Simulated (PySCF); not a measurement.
C6H11F3Ge

Input file:

```
{"job": {"kind": "uv", "xc": "B3LYP", "basis": "def2-SVPD", "ip": true}, "charge": 0, "multiplicity": 1}
F      2.615883    -0.677374    -1.248028
C      1.880166     0.359992    -0.831835
F      1.023844     0.655636    -1.823903
F      2.705878     1.406615    -0.712301
C      1.181474     0.060934     0.479804
C      0.436434    -1.282503     0.453356
C     -0.762243    -1.407220    -0.490755
C     -1.952072    -0.515323    -0.131908
Ge    -1.421966     1.365410     0.044961
C      0.328586     1.249303     0.941513
H      2.022730    -0.052877     1.185939
H      0.102501    -1.484709     1.486039
H      1.164853    -2.071069     0.210354
H     -1.083718    -2.462731    -0.481054
H     -0.440584    -1.206992    -1.525102
H     -2.757817    -0.619256    -0.874673
H     -2.377649    -0.824436     0.838210
H     -1.339495     2.079073    -1.315925
H     -2.403748     2.140331     0.949302
H      0.111818     1.119288     2.013717
H      0.892124     2.189623     0.850855
```

Launched as:

```sh
OMP_NUM_THREADS=1 python probes_run.py task.json out
```

Geometry: PBE0-D3(BJ)/def2-SVP.

Computed with PySCF, B3LYP/def2-SVPD, SCF density, gas phase.

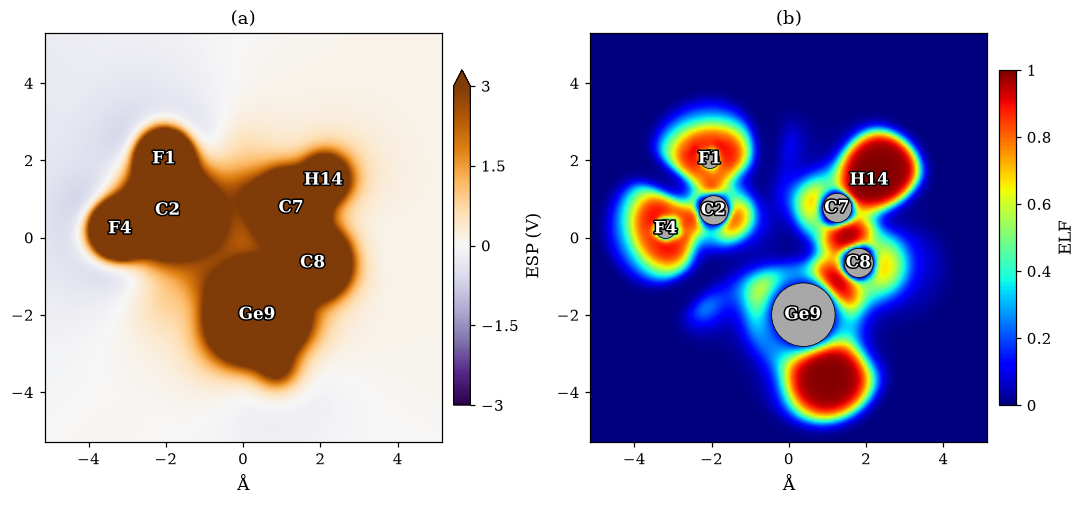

Figure 1. (a) electrostatic potential; (b) electron localisation function on the plane of atoms C7, C8 and Ge9. Grey discs cover the atomic cores in the ELF map.

Question: What does the map show?

Answer: The section cuts through F, C, Ge and H sites.
C–F (1.34 Å): the ELF peaks at about 0.85 between the atoms, as expected for a shared but strongly polarised pair.
C–C (1.53 Å): the ELF peaks at about 0.95 between the atoms; localised, covalent bonding.
C–Ge (1.96 Å): the ELF peaks at about 0.95 in the valence shell of C, 0.7 Å from its nucleus, and is about 0.70 at the midpoint.
C–H (1.10 Å): the ELF climbs to about 1 towards the hydrogen, as it does in any bond to H; a covalent bond by its length.
The ELF also peaks beside F4 and F1, away from the bonds: lone-pair regions.
In this plane, outside the dense part of the molecule, the potential is most negative (−0.6 V) near F4.

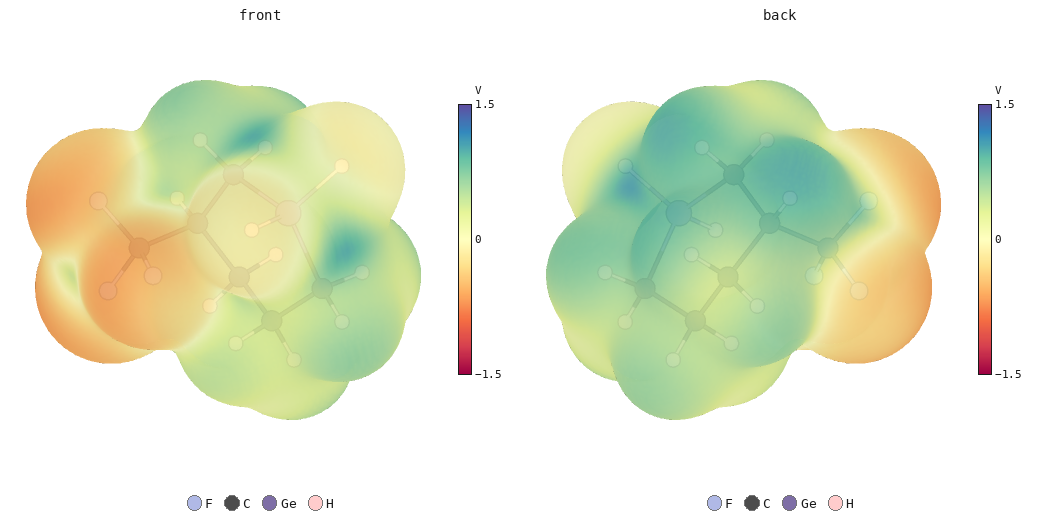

Figure 2. The molecular electrostatic potential painted on the density surface at 0.002 e/bohr³, seen from the front and from behind; red is negative and blue positive.

Question: Which sites attract a positive test charge, and which a negative one?

Answer: A positive charge is drawn to the negative regions and a negative charge to the positive ones. The most negative region (about −0.6 V, or −14 kcal/mol for a unit charge) lies over F1, F3 and F4, the most positive (about +1.0 V, or +23 kcal/mol for a unit charge) over Ge9, H11 and H20.

Question: How polar is the molecule by this calculation?

Answer: Its dipole moment is 2.44 D.

Timing: the TDDFT B3LYP/def2-SVPD run behind this (21 atoms in its input) took 10 min of wall time on one thread of Arm Neoverse V2, with a peak memory of 1.4 GiB. The host was shared, so the time is rough.
